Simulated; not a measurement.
System: Hf₂Zr₂Ta₆Cr₃Mo₃, space group P1, 16 atoms in the cell.

Space group P1 (No. 1). a = 5.602 Å, b = 5.846 Å, c = 9.151 Å, α = 89.61°, β = 89.49°, γ = 70.01°
```
atom  site  symmetry       x       y       z
  Cr    1a         1  0.3856  0.3630  0.3614
  Cr    1a         1  0.3681  0.8865  0.3666
  Cr    1a         1  0.8907  0.3563  0.8892
  Zr    1a         1  0.1501  0.6016  0.6009
  Zr    1a         1  0.6315  0.6256  0.6276
  Mo    1a         1  0.1294  0.6215  0.1396
  Mo    1a         1  0.1250  0.1245  0.1332
  Mo    1a         1  0.1310  0.1145  0.6101
  Hf    1a         1  0.3770  0.3958  0.8855
  Hf    1a         1  0.8663  0.8680  0.8818
  Ta    1a         1  0.6173  0.1325  0.1406
  Ta    1a         1  0.6143  0.1292  0.6051
  Ta    1a         1  0.6168  0.6342  0.1343
  Ta    1a         1  0.8765  0.8617  0.3649
  Ta    1a         1  0.3449  0.9143  0.8819
  Ta    1a         1  0.8894  0.3524  0.3715
```

Computed with an electronic-structure code: DFT PBE, scalar-relativistic, plane waves, PAW, spin-polarised, 4×5×4 k mesh, 420 eV cutoff, Gaussian smearing of 0.1 eV.

What will the density of states look like?

It is a metal. The density of states at the Fermi level is about 18 per eV and cell (mean within 0.25 eV), or 1.1 per atom. By projected weight, the states within 0.3 eV of the Fermi level are Ta 5d (30 %), Cr 3d (25 %) and Zr 4d (15 %). At the Fermi level spin up gives about 8.4 and spin down about 9.5 states per eV, a polarisation (up − down)/(up + down) of about −0.1. The two spin channels differ: the cell has a net moment of 1.5 μB, with spin up in the majority. Local moments are larger (3.0 μB in all) and partly cancel.

The structure was built from a prototype or by substitution, so it need not be a known phase. The k mesh is coarse for this system. Spin-orbit coupling is left out, which matters for Ta and Hf.

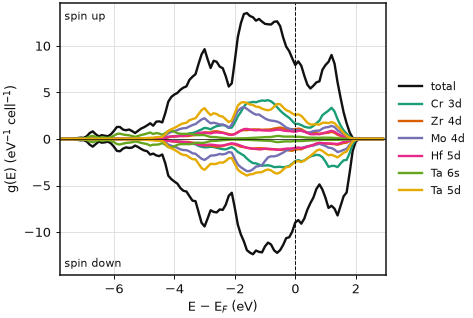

Density of states. Energies are counted from the Fermi level. The partial curves are projected on Löwdin-orthogonalised atomic shells. Spin-down states are drawn negative.

Time and hardware: the PBE single point behind this (16 atoms in its input) took 4.4 min (wall time) on 4 threads of Intel Xeon 6975P-C (Granite Rapids), with a peak memory of 2.7 GiB. Launch command: `dft run input.yaml --threads 4 --pin off --max-ram 9216MiB --backend cpu --events-out ev --progress --plain --runs-dir out`. The host was shared with other jobs. The program was a development build.
